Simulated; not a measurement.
Run report: SiN₃H₆Cl, molecular dynamics (part 1 of 3)

The run: molecular dynamics of SiN₃H₆Cl. Method and program: RKS B3LYP/STO-3G.

It belongs to a series of runs on one base structure; here: dynamics from the start. Figures and captions count atoms from 1; the log counts them from 0 in places.

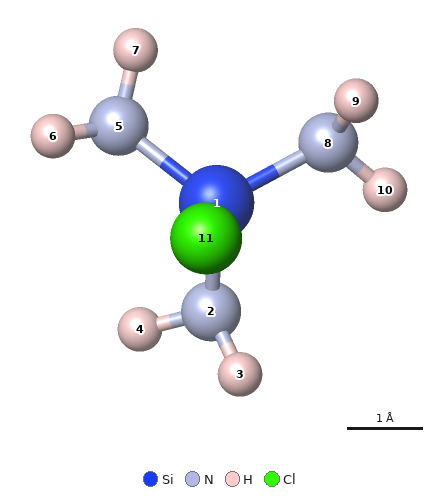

The starting structure (ball-and-stick view, seen at a tilt; atoms are numbered from 1 in the order of the input).

**Input file**
```yaml
crystal:
  periodic: [false, false, false]
  atoms:
    - { symbol: Si, position_ang: [0.105788, 0.194236, 0.085268] }
    - { symbol: "N", position_ang: [0.085512, 0.302059, 1.818829] }
    - { symbol: H, position_ang: [-0.762914, -0.088406, 2.285505] }
    - { symbol: H, position_ang: [0.916254, -0.13056, 2.279438] }
    - { symbol: "N", position_ang: [1.747487, 0.070606, -0.46894] }
    - { symbol: H, position_ang: [2.128686, -0.899027, -0.537608] }
    - { symbol: H, position_ang: [1.918904, 0.533617, -1.388618] }
    - { symbol: "N", position_ang: [-0.633436, 1.611692, -0.595112] }
    - { symbol: H, position_ang: [-1.114998, 1.473028, -1.511106] }
    - { symbol: H, position_ang: [-1.315373, 2.07853, 0.042587] }
    - { symbol: Cl, position_ang: [-1.002009, -1.562976, -0.542244] }
basis:
  gaussian: { orbitals: STO-3G }
hamiltonian:
  xc: b3lyp
md:
  timestep: 0.25
  n_steps: 300
  ensemble: nvt_langevin
  temperature: 100.0
  initial_velocities: maxwell_boltzmann
  seed: 517430
  friction: 0.001
  temperature_schedule:
    - { n_steps: 75, end_temperature: 100.0 }
    - { n_steps: 225, end_temperature: 200.0 }
```

Hardware: 1 thread of AMD EPYC (Zen 5), 32 GiB of memory available, shared host.

Run as:
```bash
dft run input.yaml --threads 1 --pin off --max-ram 2048MiB --backend cpu --events-out ev --progress --plain --runs-dir out
```

**What the program printed**
```
Engine: dft, x86_64-unknown-linux-gnu
Functional definition: B3LYP
  parameter a0 = 0.2
  parameter ax = 0.72
  parameter ac = 0.81
  exchange = (1 - a0 - ax)*slater_x + ax*b88_x + a0*exact_x
  correlation = (1 - ac)*vwn_rpa_c + ac*lyp_c
538 factors; integrals over basis functions are off by at most 9.0e-6 eV
mean field evaluation 1: about -24679.2489 eV, gradient 3.4e1 eV
mean field evaluation 2: about -24679.5705 eV, gradient 3.5e1 eV
mean field evaluation 4: about -24683.2150 eV, gradient 6.7e-1 eV
mean field evaluation 8: about -24683.1834 eV, gradient 4.0e-3 eV
mean field -24683.18339271 eV, -907.0902588196 hartree, gradient 1.4e-5 eV, S^2 0.000000; 0 other end points of the search recorded, 0 dependent functions left out
the calculation of the forces begins
reference -24683.18361362 eV, -907.0902669378 hartree; 29, 29 occupied and 10, 10 virtual orbitals, 538 factors
md step     0: t =     0.00 fs  T =    90.9 K (target 100.0 K)  F+E_penalty+E_count = -24683.18339271 eV  E_kin = 0.129260 eV  (21 SCF iters)
these checks for a lower state are left out or cut short: starts, cluster_reference, orbital_swaps, neighbouring_geometries, increment
538 factors; integrals over basis functions are off by at most 9.1e-6 eV
mean field evaluation 16: about -24683.1827 eV, gradient 1.1e-4 eV
mean field -24683.18272077 eV, -907.0902341260 hartree, gradient 1.2e-5 eV, S^2 0.000000; 0 other end points of the search recorded, 0 dependent functions left out
the calculation of the forces begins
reference -24683.18294162 eV, -907.0902422421 hartree; 29, 29 occupied and 10, 10 virtual orbitals, 538 factors
md step     1: t =     0.25 fs  T =    91.3 K (target 100.0 K)  F+E_penalty+E_count = -24683.18272077 eV  E_kin = 0.129779 eV  (19 SCF iters)
[... from here on the SCF iterations and repeated set-up lines of each step are left out, up to the last step ...]
md step     2: t =     0.50 fs  T =    91.3 K (target 100.0 K)  F+E_penalty+E_count = -24683.18083595 eV  E_kin = 0.129862 eV  (18 SCF iters)
md step     3: t =     0.75 fs  T =    89.9 K (target 100.0 K)  F+E_penalty+E_count = -24683.17789929 eV  E_kin = 0.127856 eV  (19 SCF iters)
md step     4: t =     1.00 fs  T =    86.7 K (target 100.0 K)  F+E_penalty+E_count = -24683.17415701 eV  E_kin = 0.123240 eV  (19 SCF iters)
md step     5: t =     1.25 fs  T =    83.6 K (target 100.0 K)  F+E_penalty+E_count = -24683.16995572 eV  E_kin = 0.118931 eV  (18 SCF iters)
md step     6: t =     1.50 fs  T =    79.4 K (target 100.0 K)  F+E_penalty+E_count = -24683.16562014 eV  E_kin = 0.112948 eV  (18 SCF iters)
md step     7: t =     1.75 fs  T =    75.9 K (target 100.0 K)  F+E_penalty+E_count = -24683.16143260 eV  E_kin = 0.107877 eV  (18 SCF iters)
md step     8: t =     2.00 fs  T =    73.7 K (target 100.0 K)  F+E_penalty+E_count = -24683.15771552 eV  E_kin = 0.104837 eV  (19 SCF iters)
md step     9: t =     2.25 fs  T =    71.9 K (target 100.0 K)  F+E_penalty+E_count = -24683.15473750 eV  E_kin = 0.102227 eV  (18 SCF iters)
md step    10: t =     2.50 fs  T =    71.1 K (target 100.0 K)  F+E_penalty+E_count = -24683.15267386 eV  E_kin = 0.101060 eV  (18 SCF iters)
md step    11: t =     2.75 fs  T =    70.2 K (target 100.0 K)  F+E_penalty+E_count = -24683.15146587 eV  E_kin = 0.099791 eV  (18 SCF iters)
md step    12: t =     3.00 fs  T =    70.8 K (target 100.0 K)  F+E_penalty+E_count = -24683.15092850 eV  E_kin = 0.100662 eV  (18 SCF iters)
md step    13: t =     3.25 fs  T =    69.9 K (target 100.0 K)  F+E_penalty+E_count = -24683.15084695 eV  E_kin = 0.099336 eV  (19 SCF iters)
md step    14: t =     3.50 fs  T =    69.9 K (target 100.0 K)  F+E_penalty+E_count = -24683.15094658 eV  E_kin = 0.099325 eV  (19 SCF iters)
md step    15: t =     3.75 fs  T =    70.0 K (target 100.0 K)  F+E_penalty+E_count = -24683.15095681 eV  E_kin = 0.099534 eV  (19 SCF iters)
md step    16: t =     4.00 fs  T =    68.8 K (target 100.0 K)  F+E_penalty+E_count = -24683.15061173 eV  E_kin = 0.097786 eV  (18 SCF iters)
md step    17: t =     4.25 fs  T =    69.2 K (target 100.0 K)  F+E_penalty+E_count = -24683.14963033 eV  E_kin = 0.098438 eV  (19 SCF iters)
md step    18: t =     4.50 fs  T =    68.4 K (target 100.0 K)  F+E_penalty+E_count = -24683.14772071 eV  E_kin = 0.097314 eV  (18 SCF iters)
md step    19: t =     4.75 fs  T =    66.2 K (target 100.0 K)  F+E_penalty+E_count = -24683.14471518 eV  E_kin = 0.094187 eV  (18 SCF iters)
md step    20: t =     5.00 fs  T =    62.8 K (target 100.0 K)  F+E_penalty+E_count = -24683.14063581 eV  E_kin = 0.089299 eV  (18 SCF iters)
md step    21: t =     5.25 fs  T =    59.6 K (target 100.0 K)  F+E_penalty+E_count = -24683.13567535 eV  E_kin = 0.084804 eV  (20 SCF iters)
md step    22: t =     5.50 fs  T =    55.1 K (target 100.0 K)  F+E_penalty+E_count = -24683.13017674 eV  E_kin = 0.078328 eV  (21 SCF iters)
md step    23: t =     5.75 fs  T =    51.6 K (target 100.0 K)  F+E_penalty+E_count = -24683.12452035 eV  E_kin = 0.073322 eV  (20 SCF iters)
md step    24: t =     6.00 fs  T =    48.4 K (target 100.0 K)  F+E_penalty+E_count = -24683.11908166 eV  E_kin = 0.068825 eV  (19 SCF iters)
md step    25: t =     6.25 fs  T =    45.4 K (target 100.0 K)  F+E_penalty+E_count = -24683.11434946 eV  E_kin = 0.064512 eV  (20 SCF iters)
md step    26: t =     6.50 fs  T =    42.5 K (target 100.0 K)  F+E_penalty+E_count = -24683.11078917 eV  E_kin = 0.060427 eV  (19 SCF iters)
md step    27: t =     6.75 fs  T =    40.9 K (target 100.0 K)  F+E_penalty+E_count = -24683.10854970 eV  E_kin = 0.058170 eV  (18 SCF iters)
md step    28: t =     7.00 fs  T =    40.1 K (target 100.0 K)  F+E_penalty+E_count = -24683.10762163 eV  E_kin = 0.057043 eV  (18 SCF iters)
md step    29: t =     7.25 fs  T =    39.8 K (target 100.0 K)  F+E_penalty+E_count = -24683.10797156 eV  E_kin = 0.056558 eV  (19 SCF iters)
md step    30: t =     7.50 fs  T =    40.8 K (target 100.0 K)  F+E_penalty+E_count = -24683.10941705 eV  E_kin = 0.057975 eV  (19 SCF iters)
md step    31: t =     7.75 fs  T =    42.4 K (target 100.0 K)  F+E_penalty+E_count = -24683.11164431 eV  E_kin = 0.060271 eV  (19 SCF iters)
md step    32: t =     8.00 fs  T =    45.0 K (target 100.0 K)  F+E_penalty+E_count = -24683.11428025 eV  E_kin = 0.063983 eV  (19 SCF iters)
md step    33: t =     8.25 fs  T =    47.0 K (target 100.0 K)  F+E_penalty+E_count = -24683.11691690 eV  E_kin = 0.066774 eV  (20 SCF iters)
md step    34: t =     8.50 fs  T =    48.1 K (target 100.0 K)  F+E_penalty+E_count = -24683.11911789 eV  E_kin = 0.068414 eV  (19 SCF iters)
md step    35: t =     8.75 fs  T =    48.7 K (target 100.0 K)  F+E_penalty+E_count = -24683.12058433 eV  E_kin = 0.069295 eV  (19 SCF iters)
md step    36: t =     9.00 fs  T =    48.7 K (target 100.0 K)  F+E_penalty+E_count = -24683.12114780 eV  E_kin = 0.069270 eV  (20 SCF iters)
md step    37: t =     9.25 fs  T =    47.9 K (target 100.0 K)  F+E_penalty+E_count = -24683.12081143 eV  E_kin = 0.068173 eV  (19 SCF iters)
md step    38: t =     9.50 fs  T =    47.6 K (target 100.0 K)  F+E_penalty+E_count = -24683.11972715 eV  E_kin = 0.067642 eV  (20 SCF iters)
md step    39: t =     9.75 fs  T =    46.0 K (target 100.0 K)  F+E_penalty+E_count = -24683.11810616 eV  E_kin = 0.065449 eV  (20 SCF iters)
md step    40: t =    10.00 fs  T =    44.3 K (target 100.0 K)  F+E_penalty+E_count = -24683.11624428 eV  E_kin = 0.063038 eV  (20 SCF iters)
md step    41: t =    10.25 fs  T =    42.9 K (target 100.0 K)  F+E_penalty+E_count = -24683.11447026 eV  E_kin = 0.061036 eV  (18 SCF iters)
md step    42: t =    10.50 fs  T =    41.8 K (target 100.0 K)  F+E_penalty+E_count = -24683.11308974 eV  E_kin = 0.059387 eV  (18 SCF iters)
md step    43: t =    10.75 fs  T =    41.3 K (target 100.0 K)  F+E_penalty+E_count = -24683.11234843 eV  E_kin = 0.058659 eV  (19 SCF iters)
md step    44: t =    11.00 fs  T =    41.4 K (target 100.0 K)  F+E_penalty+E_count = -24683.11244580 eV  E_kin = 0.058880 eV  (21 SCF iters)
md step    45: t =    11.25 fs  T =    42.5 K (target 100.0 K)  F+E_penalty+E_count = -24683.11350714 eV  E_kin = 0.060390 eV  (18 SCF iters)
md step    46: t =    11.50 fs  T =    44.5 K (target 100.0 K)  F+E_penalty+E_count = -24683.11557601 eV  E_kin = 0.063334 eV  (19 SCF iters)
md step    47: t =    11.75 fs  T =    47.4 K (target 100.0 K)  F+E_penalty+E_count = -24683.11864521 eV  E_kin = 0.067328 eV  (19 SCF iters)
md step    48: t =    12.00 fs  T =    49.7 K (target 100.0 K)  F+E_penalty+E_count = -24683.12259758 eV  E_kin = 0.070663 eV  (19 SCF iters)
md step    49: t =    12.25 fs  T =    52.5 K (target 100.0 K)  F+E_penalty+E_count = -24683.12708718 eV  E_kin = 0.074648 eV  (18 SCF iters)
md step    50: t =    12.50 fs  T =    56.0 K (target 100.0 K)  F+E_penalty+E_count = -24683.13175237 eV  E_kin = 0.079682 eV  (19 SCF iters)
md step    51: t =    12.75 fs  T =    60.0 K (target 100.0 K)  F+E_penalty+E_count = -24683.13629619 eV  E_kin = 0.085320 eV  (19 SCF iters)
md step    52: t =    13.00 fs  T =    62.9 K (target 100.0 K)  F+E_penalty+E_count = -24683.14039826 eV  E_kin = 0.089490 eV  (19 SCF iters)
md step    53: t =    13.25 fs  T =    65.7 K (target 100.0 K)  F+E_penalty+E_count = -24683.14376207 eV  E_kin = 0.093445 eV  (20 SCF iters)
md step    54: t =    13.50 fs  T =    68.6 K (target 100.0 K)  F+E_penalty+E_count = -24683.14618728 eV  E_kin = 0.097608 eV  (20 SCF iters)
md step    55: t =    13.75 fs  T =    70.2 K (target 100.0 K)  F+E_penalty+E_count = -24683.14758110 eV  E_kin = 0.099805 eV  (20 SCF iters)
md step    56: t =    14.00 fs  T =    70.3 K (target 100.0 K)  F+E_penalty+E_count = -24683.14794173 eV  E_kin = 0.099924 eV  (20 SCF iters)
md step    57: t =    14.25 fs  T =    70.3 K (target 100.0 K)  F+E_penalty+E_count = -24683.14741596 eV  E_kin = 0.099914 eV  (20 SCF iters)
md step    58: t =    14.50 fs  T =    69.4 K (target 100.0 K)  F+E_penalty+E_count = -24683.14627822 eV  E_kin = 0.098683 eV  (19 SCF iters)
md step    59: t =    14.75 fs  T =    67.9 K (target 100.0 K)  F+E_penalty+E_count = -24683.14484773 eV  E_kin = 0.096505 eV  (20 SCF iters)
md step    60: t =    15.00 fs  T =    66.3 K (target 100.0 K)  F+E_penalty+E_count = -24683.14349491 eV  E_kin = 0.094213 eV  (20 SCF iters)
md step    61: t =    15.25 fs  T =    65.8 K (target 100.0 K)  F+E_penalty+E_count = -24683.14253991 eV  E_kin = 0.093515 eV  (20 SCF iters)
md step    62: t =    15.50 fs  T =    64.7 K (target 100.0 K)  F+E_penalty+E_count = -24683.14216436 eV  E_kin = 0.092028 eV  (20 SCF iters)
md step    63: t =    15.75 fs  T =    65.9 K (target 100.0 K)  F+E_penalty+E_count = -24683.14260891 eV  E_kin = 0.093635 eV  (19 SCF iters)
md step    64: t =    16.00 fs  T =    67.7 K (target 100.0 K)  F+E_penalty+E_count = -24683.14402842 eV  E_kin = 0.096213 eV  (19 SCF iters)
md step    65: t =    16.25 fs  T =    69.5 K (target 100.0 K)  F+E_penalty+E_count = -24683.14627759 eV  E_kin = 0.098838 eV  (19 SCF iters)
md step    66: t =    16.50 fs  T =    70.6 K (target 100.0 K)  F+E_penalty+E_count = -24683.14904050 eV  E_kin = 0.100364 eV  (22 SCF iters)
md step    67: t =    16.75 fs  T =    72.5 K (target 100.0 K)  F+E_penalty+E_count = -24683.15193281 eV  E_kin = 0.103046 eV  (19 SCF iters)
md step    68: t =    17.00 fs  T =    74.8 K (target 100.0 K)  F+E_penalty+E_count = -24683.15461456 eV  E_kin = 0.106317 eV  (19 SCF iters)
md step    69: t =    17.25 fs  T =    76.8 K (target 100.0 K)  F+E_penalty+E_count = -24683.15679186 eV  E_kin = 0.109262 eV  (19 SCF iters)
md step    70: t =    17.50 fs  T =    78.1 K (target 100.0 K)  F+E_penalty+E_count = -24683.15816196 eV  E_kin = 0.111069 eV  (18 SCF iters)
md step    71: t =    17.75 fs  T =    78.6 K (target 100.0 K)  F+E_penalty+E_count = -24683.15842212 eV  E_kin = 0.111743 eV  (18 SCF iters)
md step    72: t =    18.00 fs  T =    79.4 K (target 100.0 K)  F+E_penalty+E_count = -24683.15742950 eV  E_kin = 0.112896 eV  (18 SCF iters)
md step    73: t =    18.25 fs  T =    77.7 K (target 100.0 K)  F+E_penalty+E_count = -24683.15520160 eV  E_kin = 0.110502 eV  (18 SCF iters)
md step    74: t =    18.50 fs  T =    75.2 K (target 100.0 K)  F+E_penalty+E_count = -24683.15190193 eV  E_kin = 0.106986 eV  (19 SCF iters)
md step    75: t =    18.75 fs  T =    72.8 K (target 100.0 K)  F+E_penalty+E_count = -24683.14782864 eV  E_kin = 0.103475 eV  (19 SCF iters)
md step    76: t =    19.00 fs  T =    69.8 K (target 100.2 K)  F+E_penalty+E_count = -24683.14334179 eV  E_kin = 0.099208 eV  (18 SCF iters)
md step    77: t =    19.25 fs  T =    67.2 K (target 100.7 K)  F+E_penalty+E_count = -24683.13875415 eV  E_kin = 0.095572 eV  (19 SCF iters)
md step    78: t =    19.50 fs  T =    63.7 K (target 101.1 K)  F+E_penalty+E_count = -24683.13439692 eV  E_kin = 0.090550 eV  (19 SCF iters)
md step    79: t =    19.75 fs  T =    60.6 K (target 101.6 K)  F+E_penalty+E_count = -24683.13056561 eV  E_kin = 0.086129 eV  (19 SCF iters)
md step    80: t =    20.00 fs  T =    57.8 K (target 102.0 K)  F+E_penalty+E_count = -24683.12751655 eV  E_kin = 0.082183 eV  (18 SCF iters)
md step    81: t =    20.25 fs  T =    56.4 K (target 102.4 K)  F+E_penalty+E_count = -24683.12539425 eV  E_kin = 0.080125 eV  (19 SCF iters)
md step    82: t =    20.50 fs  T =    56.5 K (target 102.9 K)  F+E_penalty+E_count = -24683.12418527 eV  E_kin = 0.080304 eV  (19 SCF iters)
md step    83: t =    20.75 fs  T =    57.5 K (target 103.3 K)  F+E_penalty+E_count = -24683.12374656 eV  E_kin = 0.081786 eV  (19 SCF iters)
md step    84: t =    21.00 fs  T =    57.9 K (target 103.8 K)  F+E_penalty+E_count = -24683.12386373 eV  E_kin = 0.082396 eV  (19 SCF iters)
md step    85: t =    21.25 fs  T =    59.3 K (target 104.2 K)  F+E_penalty+E_count = -24683.12433961 eV  E_kin = 0.084356 eV  (17 SCF iters)
md step    86: t =    21.50 fs  T =    60.3 K (target 104.7 K)  F+E_penalty+E_count = -24683.12490102 eV  E_kin = 0.085677 eV  (20 SCF iters)
md step    87: t =    21.75 fs  T =    60.2 K (target 105.1 K)  F+E_penalty+E_count = -24683.12519836 eV  E_kin = 0.085623 eV  (20 SCF iters)
md step    88: t =    22.00 fs  T =    60.4 K (target 105.6 K)  F+E_penalty+E_count = -24683.12490758 eV  E_kin = 0.085941 eV  (20 SCF iters)
md step    89: t =    22.25 fs  T =    60.3 K (target 106.0 K)  F+E_penalty+E_count = -24683.12388194 eV  E_kin = 0.085758 eV  (20 SCF iters)
md step    90: t =    22.50 fs  T =    59.2 K (target 106.4 K)  F+E_penalty+E_count = -24683.12205497 eV  E_kin = 0.084114 eV  (23 SCF iters)
md step    91: t =    22.75 fs  T =    56.5 K (target 106.9 K)  F+E_penalty+E_count = -24683.11941503 eV  E_kin = 0.080366 eV  (20 SCF iters)
md step    92: t =    23.00 fs  T =    53.7 K (target 107.3 K)  F+E_penalty+E_count = -24683.11607029 eV  E_kin = 0.076395 eV  (20 SCF iters)
md step    93: t =    23.25 fs  T =    51.0 K (target 107.8 K)  F+E_penalty+E_count = -24683.11222578 eV  E_kin = 0.072453 eV  (20 SCF iters)
md step    94: t =    23.50 fs  T =    48.6 K (target 108.2 K)  F+E_penalty+E_count = -24683.10818461 eV  E_kin = 0.069051 eV  (20 SCF iters)
md step    95: t =    23.75 fs  T =    45.0 K (target 108.7 K)  F+E_penalty+E_count = -24683.10430103 eV  E_kin = 0.064024 eV  (20 SCF iters)
md step    96: t =    24.00 fs  T =    43.2 K (target 109.1 K)  F+E_penalty+E_count = -24683.10091972 eV  E_kin = 0.061477 eV  (19 SCF iters)
md step    97: t =    24.25 fs  T =    41.9 K (target 109.6 K)  F+E_penalty+E_count = -24683.09834561 eV  E_kin = 0.059605 eV  (20 SCF iters)
md step    98: t =    24.50 fs  T =    40.8 K (target 110.0 K)  F+E_penalty+E_count = -24683.09682698 eV  E_kin = 0.057999 eV  (20 SCF iters)
md step    99: t =    24.75 fs  T =    41.4 K (target 110.4 K)  F+E_penalty+E_count = -24683.09647767 eV  E_kin = 0.058836 eV  (20 SCF iters)
md step   100: t =    25.00 fs  T =    42.0 K (target 110.9 K)  F+E_penalty+E_count = -24683.09723615 eV  E_kin = 0.059750 eV  (19 SCF iters)
md step   101: t =    25.25 fs  T =    43.1 K (target 111.3 K)  F+E_penalty+E_count = -24683.09889624 eV  E_kin = 0.061283 eV  (19 SCF iters)
md step   102: t =    25.50 fs  T =    44.5 K (target 111.8 K)  F+E_penalty+E_count = -24683.10125299 eV  E_kin = 0.063238 eV  (20 SCF iters)
md step   103: t =    25.75 fs  T =    47.0 K (target 112.2 K)  F+E_penalty+E_count = -24683.10399444 eV  E_kin = 0.066781 eV  (20 SCF iters)
md step   104: t =    26.00 fs  T =    48.9 K (target 112.7 K)  F+E_penalty+E_count = -24683.10673566 eV  E_kin = 0.069494 eV  (19 SCF iters)
md step   105: t =    26.25 fs  T =    51.6 K (target 113.1 K)  F+E_penalty+E_count = -24683.10915530 eV  E_kin = 0.073429 eV  (20 SCF iters)
md step   106: t =    26.50 fs  T =    52.2 K (target 113.6 K)  F+E_penalty+E_count = -24683.11096574 eV  E_kin = 0.074285 eV  (20 SCF iters)
md step   107: t =    26.75 fs  T =    52.9 K (target 114.0 K)  F+E_penalty+E_count = -24683.11200614 eV  E_kin = 0.075185 eV  (19 SCF iters)
md step   108: t =    27.00 fs  T =    52.1 K (target 114.4 K)  F+E_penalty+E_count = -24683.11221816 eV  E_kin = 0.074040 eV  (20 SCF iters)
md step   109: t =    27.25 fs  T =    51.1 K (target 114.9 K)  F+E_penalty+E_count = -24683.11168230 eV  E_kin = 0.072629 eV  (20 SCF iters)
md step   110: t =    27.50 fs  T =    50.3 K (target 115.3 K)  F+E_penalty+E_count = -24683.11063154 eV  E_kin = 0.071583 eV  (19 SCF iters)
md step   111: t =    27.75 fs  T =    50.0 K (target 115.8 K)  F+E_penalty+E_count = -24683.10940750 eV  E_kin = 0.071140 eV  (19 SCF iters)
md step   112: t =    28.00 fs  T =    49.5 K (target 116.2 K)  F+E_penalty+E_count = -24683.10826493 eV  E_kin = 0.070355 eV  (19 SCF iters)
md step   113: t =    28.25 fs  T =    48.7 K (target 116.7 K)  F+E_penalty+E_count = -24683.10745543 eV  E_kin = 0.069293 eV  (20 SCF iters)
md step   114: t =    28.50 fs  T =    47.9 K (target 117.1 K)  F+E_penalty+E_count = -24683.10717062 eV  E_kin = 0.068091 eV  (23 SCF iters)
md step   115: t =    28.75 fs  T =    47.9 K (target 117.6 K)  F+E_penalty+E_count = -24683.10750575 eV  E_kin = 0.068114 eV  (19 SCF iters)
md step   116: t =    29.00 fs  T =    48.4 K (target 118.0 K)  F+E_penalty+E_count = -24683.10861238 eV  E_kin = 0.068754 eV  (19 SCF iters)
md step   117: t =    29.25 fs  T =    49.8 K (target 118.4 K)  F+E_penalty+E_count = -24683.11061087 eV  E_kin = 0.070853 eV  (20 SCF iters)
md step   118: t =    29.50 fs  T =    52.4 K (target 118.9 K)  F+E_penalty+E_count = -24683.11337089 eV  E_kin = 0.074571 eV  (18 SCF iters)
md step   119: t =    29.75 fs  T =    55.6 K (target 119.3 K)  F+E_penalty+E_count = -24683.11661987 eV  E_kin = 0.079059 eV  (20 SCF iters)
md step   120: t =    30.00 fs  T =    58.5 K (target 119.8 K)  F+E_penalty+E_count = -24683.12020038 eV  E_kin = 0.083218 eV  (19 SCF iters)
```

The B3LYP/STO-3G dynamics run behind this (11 atoms in its input) took 4.3 min on one thread of AMD EPYC 9R45 (Zen 5). The machine was shared with other jobs. The program was a development build.
